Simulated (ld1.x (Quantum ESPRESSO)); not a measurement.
# Pseudopotential generation for Ni: PAW, PBE

Aim: build the potential from the settings below, then test how well it stands in for the atom: other configurations, scattering, ghost states and the plane-wave cutoff that it needs.

Program: ld1.x (Quantum ESPRESSO) 7.5. Reference atom: PBE, scalar-relativistic, spherical and spin-unpolarised. All values are calculated.

### Step 1. Starting point

The settings as typed:

```json
{
  "element": "nickel (Ni, Z = 28)",
  "type": "PAW",
  "frozen core": "[Ne]",
  "valence charge": "18",
  "reference configuration": "3s2 3p6 3d8 4s1.75 4p0 (charge +0.25)",
  "partial waves": "3s (bound): rcut 1.00, rcutus 1.40 bohr; 4s (bound): rcut 1.00, rcutus 1.40 bohr; 3p (bound): rcut 1.45, rcutus 1.55 bohr; 4p (bound, empty): rcut 1.45, rcutus 1.55 bohr; 3d (bound): rcut 0.60, rcutus 0.85 bohr; 3d channel at -0.15 Ry: rcut 0.60, rcutus 0.85 bohr",
  "local potential": "all-electron potential smoothed inside 1.40 bohr (lloc = -1)",
  "core correction": "a·sin(br)/r model core, default radius (core density twice the valence density)",
  "augmentation charge": "BESSEL, radius 0.45 bohr"
}
```

### Step 2. Generation

Ni.in reads:

```
 &input
   title='Ni', zed=28., rel=1, dft='PBE', iswitch=3,
   config='[Ar] 3d8 4s1.75 4p0',
   nld=3, rlderiv=1.70, eminld=-10.0, emaxld=5.0, deld=0.04
 /
 &inputp
   pseudotype=3, lpaw=.true., tm=.true., lloc=-1, rcloc=1.40,
   nlcc=.true.,
   which_augfun='BESSEL', rmatch_augfun=0.45,
   file_pseudopw='Ni.UPF', file_wfcaegen='ae.wfc', file_wfcncgen='nc.wfc', file_beta='beta', file_chi='chi', file_wfcusgen='us.wfc'
 /
6
3S  1  0   2.00   0.00  1.00  1.40  0.0
4S  2  0   1.75   0.00  1.00  1.40  0.0
3P  2  1   6.00   0.00  1.45  1.55  0.0
4P  3  1   0.00   0.00  1.45  1.55  0.0
3D  3  2   8.00   0.00  0.60  0.85  0.0
3D  3  2   0.00  -0.15  0.60  0.85  0.0
 &test
   configts(1)='3s2 3p6 3d8 4s1.75 4p0'
 /
```

Run with:

```console
$ ld1.x < Ni.in > Ni.out
```

Output in Ni.out (without the banner and most projector matrices):

```text
     Program LD1 v.7.5
     --------------------------- All-electron run ----------------------------

     Ni
     scalar relativistic calculation

     atomic number is 28.00
     dft =PBE   lsd =0 sic =0 latt =0  beta=0.20 tr2=1.0E-14
     Exchange-correlation= PBE
                           (   1   4   3   4   0   0   0)
     mesh =1195 r(mesh) =  98.77016 a.u. xmin = -7.00 dx = 0.01250
     1 Ry =  13.60569312 eV, c = 137.03599908

     n l     nl                  e(Ry)          e(Ha)          e(eV)
     1 0     1S 1( 2.00)      -603.7423      -301.8712     -8214.3325
     2 0     2S 1( 2.00)       -72.3167       -36.1583      -983.9182
     2 1     2P 1( 6.00)       -62.2366       -31.1183      -846.7726
     3 0     3S 1( 2.00)        -8.3184        -4.1592      -113.1777
     3 1     3P 1( 6.00)        -5.4029        -2.7014       -73.5100
     3 2     3D 1( 8.00)        -0.8073        -0.4037       -10.9842
     4 0     4S 1( 1.75)        -0.5456        -0.2728        -7.4233
     4 1     4P 1( 0.00)        -0.1963        -0.0982        -2.6709

     final scf error:  9.1E-16 reached in  33 iterations

     Etot =   -3040.957505 Ry,   -1520.478752 Ha,  -41374.334613 eV

     Ekin =    3083.198385 Ry,    1541.599193 Ha,   41949.051068 eV
     Encl =   -7294.480073 Ry,   -3647.240036 Ha,  -99246.457359 eV
     Eh   =    1296.687945 Ry,     648.343973 Ha,   17642.338258 eV
     Exc  =    -126.363763 Ry,     -63.181881 Ha,   -1719.266580 eV

     normalization and overlap integrals

     s(1S/1S) =  1.000000  <r> =   0.0541  <r2> =    0.0039  r(max) =   0.0353
     s(2S/2S) =  1.000000  <r> =   0.2449  <r2> =    0.0708  r(max) =   0.2055
     s(2P/2P) =  1.000000  <r> =   0.2153  <r2> =    0.0569  r(max) =   0.1641
     s(3S/3S) =  1.000000  <r> =   0.7401  <r2> =    0.6328  r(max) =   0.6410
     s(3P/3P) =  1.000000  <r> =   0.7786  <r2> =    0.7161  r(max) =   0.6491
     s(3D/3D) =  1.000000  <r> =   1.0063  <r2> =    1.3686  r(max) =   0.6331
     s(4S/4S) =  1.000000  <r> =   2.7295  <r2> =    8.6735  r(max) =   2.2096
     s(4P/4P) =  1.000000  <r> =   3.9372  <r2> =   18.5018  r(max) =   3.0201

     ------------------------ End of All-electron run ------------------------

     --------------------- Generating PAW atomic setup --------------------

      Generating local potential from pseudized AE potential:
      Matching radius rcloc =   1.4000

      Local pseudo, rcloc= 1.409 Estimated cut-off energy=    12.42 Ry

      Computing core charge for nlcc:

       r > 0.35 : true rho core
       r < 0.35 : rho core = a sin(br)/r    a=  64.69  b=   7.53

      Integrated core pseudo-charge :   4.09
      Wfc-us  3S rcutus= 1.409  Estimated cut-off energy=    28.15 Ry
      Wfc-us  4S rcutus= 1.409  Estimated cut-off energy=    58.14 Ry
      Wfc-us  3P rcutus= 1.557  Estimated cut-off energy=    35.78 Ry
      Wfc-us  4P rcutus= 1.557  Estimated cut-off energy=    67.92 Ry
      Wfc-us  3D rcutus= 0.855  Estimated cut-off energy=   154.77 Ry
      Wfc-us  3D rcutus= 0.855  Estimated cut-off energy=   156.92 Ry

     Required augmentation: BESSEL   radius:    0.450000
     Suggested rho cutoff for augmentation: 486.58 Ry

     Estimated PAW energy = -428.525535 Ryd

     The PAW screened D coefficients
    -1.68466     1.91600     0.00000     0.00000     0.00000     0.00000
     1.91600     0.66035     0.00000     0.00000     0.00000     0.00000
     0.00000     0.00000    -4.68447    -0.18336     0.00000     0.00000
     0.00000     0.00000    -0.18336    -0.83124     0.00000     0.00000
     0.00000     0.00000     0.00000     0.00000    -5.90527    -4.19897
     0.00000     0.00000     0.00000     0.00000    -4.19897    -2.98601

     The PAW descreened D coefficients (US)
     2.82030    -4.73838     0.00000     0.00000     0.00000     0.00000
    -4.73838    -4.76609     0.00000     0.00000     0.00000     0.00000
     0.00000     0.00000    14.52598    -3.87537     0.00000     0.00000
     0.00000     0.00000    -3.87537    -5.25520     0.00000     0.00000
     0.00000     0.00000     0.00000     0.00000    -1.93523    -1.28968
     0.00000     0.00000     0.00000     0.00000    -1.28968    -0.85417

     ------------------- End of pseudopotential generation -------------------

     [... the all-electron block is printed once more ...]


     Computing logarithmic derivative in   1.71012
     Computing logarithmic derivative in   1.71012
     Computing the partial wave expansion
     R is outside the sphere for l=    0 j= 0.00
     R is outside the sphere for l=    0 j= 0.00
     R is outside the sphere for l=    1 j= 0.00
     R is outside the sphere for l=    1 j= 0.00
     R is outside the sphere for l=    2 j= 0.00
     R is outside the sphere for l=    2 j= 0.00

     ---------------------- Testing the pseudopotential ----------------------

     Ni
     scalar relativistic calculation

     atomic number is 28.00   valence charge is 18.00
     dft = SLA  PW   PBX  PBC   lsd =0 sic =0 latt =0  beta=0.20 tr2=1.0E-14
     mesh =1195 r(mesh) =  98.77016 xmin = -7.00 dx = 0.01250

     n l     nl             e AE (Ry)        e PS (Ry)    De AE-PS (Ry)
     1 0     3S   1( 2.00)       -8.31841       -8.31981        0.00140
     2 1     3P   1( 6.00)       -5.40289       -5.40536        0.00248
     3 2     3D   1( 8.00)       -0.80732       -0.80831        0.00099
     2 0     4S   1( 1.75)       -0.54560       -0.54545       -0.00015
     3 1     4P   1( 0.00)       -0.19631       -0.19605       -0.00026

     eps = 7.9E-15  iter = 21

     Etot =   -3040.957505 Ry,   -1520.478752 Ha,  -41374.334613 eV
     Etotps =  -428.525548 Ry,    -214.262774 Ha,   -5830.387108 eV

     Ekin =     380.148256 Ry,     190.074128 Ha,    5172.180510 eV
     Encl =    -975.930757 Ry,    -487.965378 Ha,  -13278.214387 eV
     Ehrt =     293.618355 Ry,     146.809177 Ha,    3994.881232 eV
     Ecxc =    -126.361402 Ry,     -63.180701 Ha,   -1719.234464 eV
     (Ecc =     -16.249894 Ry,      -8.124947 Ha,    -221.091076 eV)

     ---------------------- End of pseudopotential test ----------------------
```

Wall time 5.8 s (1 thread, shared host). (Generation and the later configuration tests together.)

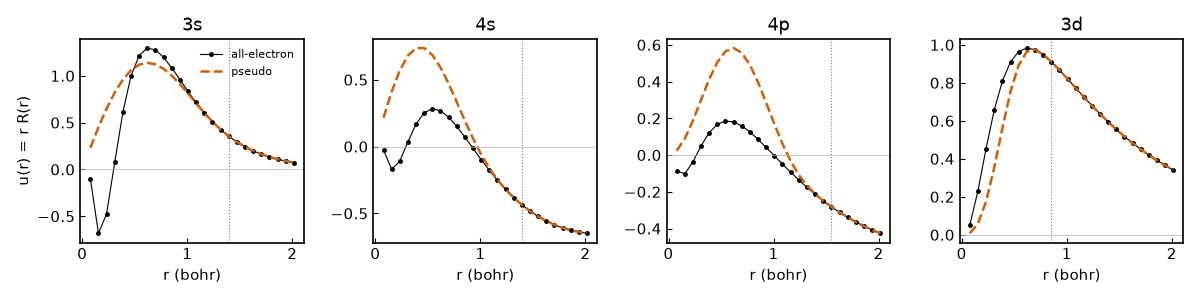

Bound waves of the atom and their pseudo partners (3s, 4s, 4p, 3d), with the matching radii dotted. The curves join 26 sampled radii, too few to resolve the innermost nodes.

### Step 3. Configuration tests

Ni.test.in reads:

```
 &input
   title='Ni', zed=28., rel=1, dft='PBE', iswitch=2,
   config='[Ar] 3d8 4s1.75 4p0'
 /
 &test
   file_pseudo='Ni.UPF', nconf=8,
   configts(1)='3s2 3p6 3d8 4s1.75 4p0',
   configts(2)='3s2 3p6 3d8 4s2 4p0',
   configts(3)='3s2 3p6 3d8 4s1 4p0',
   configts(4)='3s2 3p6 3d8 4s0 4p0',
   configts(5)='3s2 3p6 3d7 4s2 4p0',
   configts(6)='3s1 3p6 3d8 4s2 4p0',
   configts(7)='3s2 3p6 3d9 4s1 4p0',
   configts(8)='3s2 3p6 3d8 4s1 4p1'
 /
```

Run with:

```console
$ ld1.x < Ni.test.in > Ni.test.out
```

Ni.test.out, the pseudopotential blocks:

```text
     ---------------------- Testing the pseudopotential ----------------------

     Ni
     scalar relativistic calculation

     atomic number is 28.00   valence charge is 18.00
     dft =SLA  PW   PBX  PBC   lsd =0 sic =0 latt =0  beta=0.20 tr2=1.0E-14
     mesh =1195 r(mesh) =  98.77016 xmin = -7.00 dx = 0.01250

     n l     nl             e AE (Ry)        e PS (Ry)    De AE-PS (Ry)
     1 0     3S   1( 2.00)       -8.31841       -8.31981        0.00140
     2 1     3P   1( 6.00)       -5.40289       -5.40536        0.00248
     3 2     3D   1( 8.00)       -0.80732       -0.80831        0.00099
     2 0     4S   1( 1.75)       -0.54560       -0.54545       -0.00015
     3 1     4P   1( 0.00)       -0.19631       -0.19605       -0.00026

     eps = 4.5E-15  iter = 21

     Etot =   -3040.957505 Ry,   -1520.478752 Ha,  -41374.334613 eV
     Etotps =  -428.525547 Ry,    -214.262774 Ha,   -5830.387088 eV

     Ekin =     380.148256 Ry,     190.074128 Ha,    5172.180519 eV
     Encl =    -975.930765 Ry,    -487.965383 Ha,  -13278.214498 eV
     Ehrt =     293.618365 Ry,     146.809182 Ha,    3994.881368 eV
     Ecxc =    -126.361403 Ry,     -63.180702 Ha,   -1719.234477 eV
     (Ecc =     -16.249894 Ry,      -8.124947 Ha,    -221.091076 eV)

     ---------------------- End of pseudopotential test ----------------------
```

7 tests gave no usable energy difference (3s2 3p6 3d8 4s2 4p0; 3s2 3p6 3d8 4s1 4p0; 3s2 3p6 3d8 4s0 4p0; 3s2 3p6 3d7 4s2 4p0; others); the test run stopped with "negative rho".

### Step 4. Logarithmic derivatives

Taken from the files of the generation run. The phase is arctan(r·u′/u) with u = r·R, unwrapped, with energies in Ry. A pole is an energy at which the radial function vanishes at the test radius. The pseudo phase is shifted by a multiple of π to meet the all-electron one at the reference energy. Levels narrower than the energy grid can be missing from the poles. Left out: s, where the overlap operator is not positive , so their phases aren't trusted. The last column is the largest difference on the grid between −1 and +1 Ry.

```tsv
channel	radius (bohr)	reference (Ry)	poles AE	poles PS	window around the reference with phases within 0.05 rad (Ry)	largest difference near zero (rad)
p	1.71	-0.20	-5.16	-5.17	below 2.0	0.001
d	1.71	-0.81	-0.20	-0.20	the whole range	0.003
```

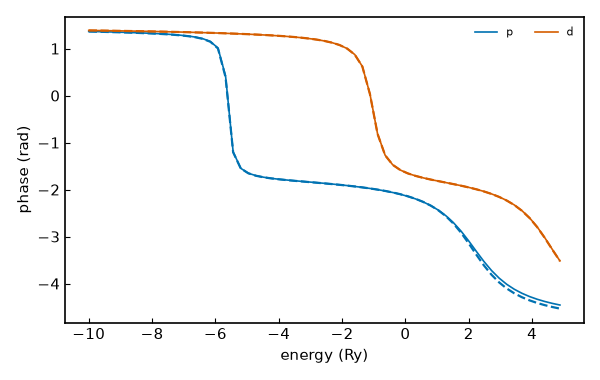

Phases by channel: all-electron solid, pseudo dashed.

### Step 5. Plane-wave convergence, by spherical Bessel functions

A separate test, outside the generator: the pseudo-atom's Hamiltonian at the reference potential is diagonalised in spherical Bessel functions j_l(qr) that vanish at 20 bohr, with q² up to the cutoff.

No cutoffs are read. The overlap operator is not positive in s (lowest eigenvalue -3.248), so the test is not defined there. The ghost test is not conclusive.

### Step 6. What came out

| quantity | value |
| --- | --- |
| cutoffs | not determined |
| bound ghosts | not determined |
| largest miss of a reference level | 34 meV (3p) |
| configuration tests | no usable energy difference |
| largest phase difference near zero energy, channels read | 0.003 rad |
| lowest eigenvalue of the overlap (Bessel basis) | -3.248 (s) |

**Reading.** The overlap operator is not positive definite in s, so a plane-wave run would break down once the basis is large enough. Already in the reference configuration the 3p level is off by 34 meV. The test run broke off, so later configurations gave nothing; no test gave an energy difference. No cutoffs are read. Ghosts could not be judged. Near zero energy the phases of the channels with partial waves that could be evaluated agree within 0.003 rad.
